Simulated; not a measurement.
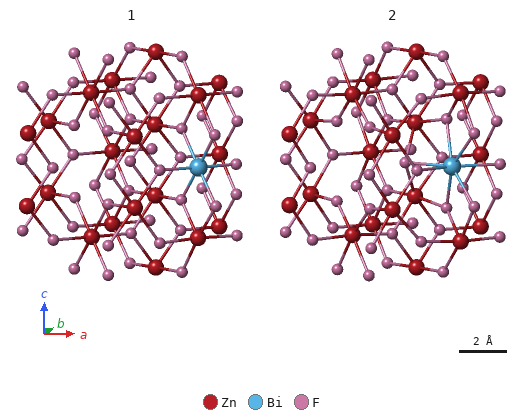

Two geometries of a defect cell of composition Zn22BiF48, drawn at one scale. One is the start of a relaxation, the other its converged end. Style: ball-and-stick. Shown: the atoms within 5.8 Å of the atom that moves most (axes of the cell of the calculation (origin shifted)), slightly off an axis.

Computed with DFT, PBEsol, PAW, plane waves. Settings: plane-wave cutoff 420 eV; k-point mesh 1 × 1 × 1; mesh shifted by (0.25, 0.25, 0.25); collinear spin; atoms relaxed in a fixed cell; force threshold 0.03 eV/Å; at most 80 steps.

Which geometry has the lower energy?

Structure 2 is the relaxed one. The largest move is that of an F atom, 0.71 Å along [3 −1 0]. By element the largest moves are F 0.71 Å, Bi 0.43 Å, Zn 0.18 Å. The lattice vectors keep their values. Among the contacts that change: Bi–F 3.590 → 2.460 Å, Bi–F 2.034 → 2.302 Å, Bi–F 1.993 → 2.258 Å, Bi–F 2.025 → 2.233 Å. New bonds form: Bi–F (3.59 → 2.46 Å). Among the angles between lasting bonds that change: Zn–F–Bi 130.5° → 106.5°, Zn–F–Bi 129.4° → 106.5°, F–Bi–F 178.9° → 156.0°. Over 11 geometry steps the energy falls by 3.975 eV per cell of the calculation. The largest force component goes from 2.4 to 0.029 eV/Å. Cost: 23 s on 1 × NVIDIA GB300 Max-Q with 8 threads of Arm Neoverse-V2, peak memory 2 GiB.
